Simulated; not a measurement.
SiH4···CH4O

```tsv
atom	x (Å)	y (Å)	z (Å)
Si	-1.0608	0.6506	-1.5274
H	0.0124	-0.2462	-2.0364
H	-2.0780	0.7901	-2.6111
H	-1.7294	0.0449	-0.3471
H	-0.5239	1.9980	-1.2152
H	1.7369	-0.0630	0.0206
O	1.0283	0.2773	0.5788
C	0.7293	-0.6739	1.5686
H	0.3762	-1.6345	1.1486
H	1.5899	-0.8795	2.2322
H	-0.0809	-0.2639	2.1886
```

All numbers below come from RKS CAM-B3LYP/def2-SVP.

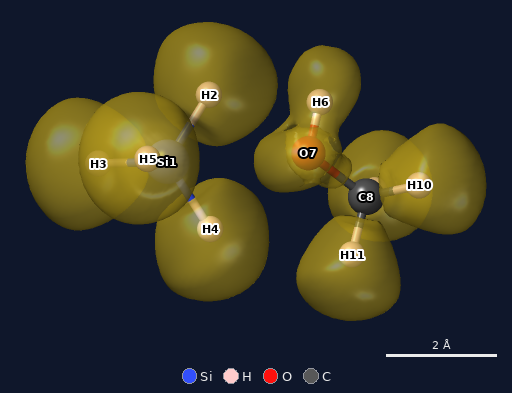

Figure 1. Isosurface of the electron localisation function at 0.75 (yellow), seen at a tilt. Core shells and regions of very low density are left out.

Identify the bonds, lone pairs and shells in this picture.

The surface consists of seven regions around hydrogen nuclei and one joined region spread over several atoms (H, O), in which their bonds and any lone pairs are merged.


Si1···O7 (2.99 Å): the ELF dips to about 0.05 between them. C–O (1.40 Å): the ELF peaks at about 0.90 between the atoms: a polar covalent bond.

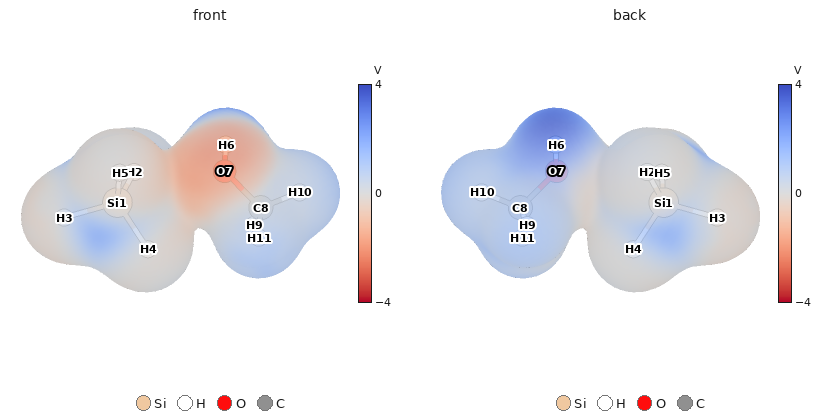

Figure 2. The molecular electrostatic potential painted on the density surface at 0.004 e/bohr³, seen from the front and from behind; the colour scale runs from red (negative) to blue (positive).

Describe the electrostatic potential map.

The most negative region (about −1.7 V) lies over O7, the most positive (about +3.0 V) over H6. O7 is a likely acceptor of a hydrogen bond.

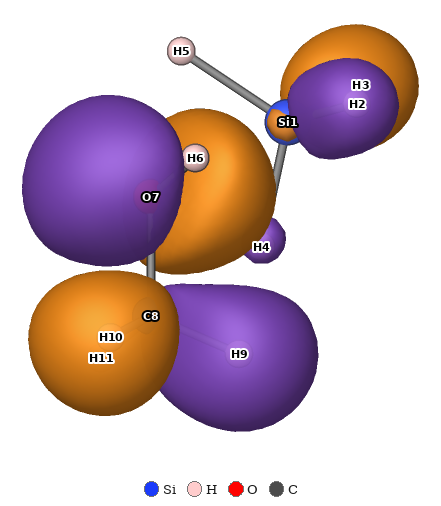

Figure 3. The HOMO at ±0.08 Å⁻³ᐟ² (orange and purple are the two phases), seen at an oblique angle.

What is the character of this orbital?

Its weight (Hirshfeld) is mainly on O7 (about 60 %), C8 (about 15 %), H10 (about 5 %) and H9 (about 5 %). Its energy is −9.37 eV.

Time and hardware: the CAM-B3LYP/def2-SVP relaxation behind this (11 atoms in its input) took 23 s of wall time on 2 threads of Intel Xeon Platinum 8488C (Sapphire Rapids), with a peak memory of 0.19 GiB. The command was `dft run input.yaml --threads 2 --pin off --max-ram 3072MiB --backend cpu --events-out ev --progress --plain --runs-dir out`. The host was shared, so the time is rough. The program was a development build.
